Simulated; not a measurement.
# Bands of puckered GeSe monolayer along high-symmetry lines in an electric field

Puckered GeSe monolayer, with a = 4.246 Å and b = 3.958 Å in the plane. Computed with PBE (a plane-wave cutoff of 420 eV and 10 × 12 × 1 k-points). The field stands at right angles to the layer. Each panel has its zero at its own valence-band top.

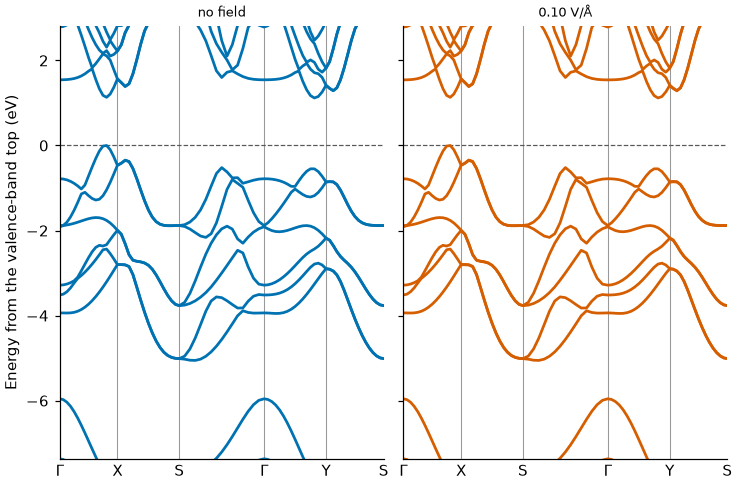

```
   field  gap on the path (eV)  smallest vertical gap (eV)                                     valence top                               conduction bottom
no field                  1.12                        1.13  between X and Γ (about 19 % of the way from X)  between Y and Γ (about 19 % of the way from Y)
0.10 V/Å                  1.12                        1.13  between X and Γ (about 19 % of the way from X)  between Y and Γ (about 19 % of the way from Y)
```

The gap on this path changes by less than 0.01 eV. PBE as a rule gives too small a gap, so the measured one is probably larger. The run leaves out spin–orbit coupling, which splits some of these bands by up to a few tenths of an eV.

Measured cost of the runs behind these results (PBE-D3(BJ), GeSe, 4 atoms, k-mesh 10×12×1, cutoff 420 eV), all on 2 threads of Intel Xeon Platinum 8259CL at 2.50GHz (Skylake/Cascade Lake), shared host:

| run | wall time |
| --- | --- |
| SCF, bands and DOS | 48 s |
| SCF and bands | 43 s |
